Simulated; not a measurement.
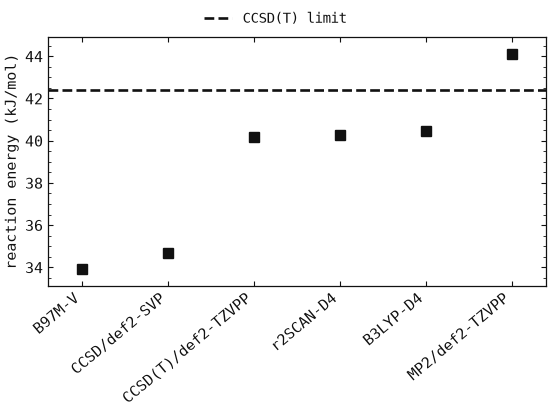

Electronic reaction energy of CH₈GeSi (C[SiH2][GeH3]) + BNH₃F (NBF) → CH₇BFNSi (C[SiH2]B(N)F) + GeH₄ ([GeH4]) (SMILES in brackets) at several levels (functionals in def2-TZVPP unless a basis is named), isolated molecules at PBE0-D4 triple-zeta geometries, minima by their frequencies, no zero-point or thermal terms. The line is frozen-core CCSD(T) at the basis limit (MP2 extrapolated from triple and quadruple zeta, plus CCSD(T) less MP2 in a smaller set). The distance of CCSD/def2-SVP, CCSD(T)/def2-TZVPP and MP2/def2-TZVPP to the limit includes basis error.

### What do zero-point energy and temperature add?

Zero-point change −4.5 kJ/mol; at 298.15 K and 1 bar the CCSD(T) limit plus thermal terms gives an enthalpy of reaction of 38.6 and a free energy of 45.5 kJ/mol (harmonic PBE0-D4 modes, ideal gas).

### Give the values.

| level | kJ/mol | less CCSD(T) limit |
| --- | --- | --- |
| B97M-V | 33.9 | −8.5 |
| CCSD/def2-SVP | 34.7 | −7.7 |
| CCSD(T)/def2-TZVPP | 40.2 | −2.2 |
| r2SCAN-D4 | 40.2 | −2.1 |
| B3LYP-D4 | 40.4 | −1.9 |
| MP2/def2-TZVPP | 44.1 | 1.7 |
| CCSD(T) limit | 42.4 | 0.0 |

Known limits of this run: no scalar relativity up to krypton; outer-core shells are correlated without core-valence functions, which makes the correlated values less sure; one conformer of each flexible molecule.
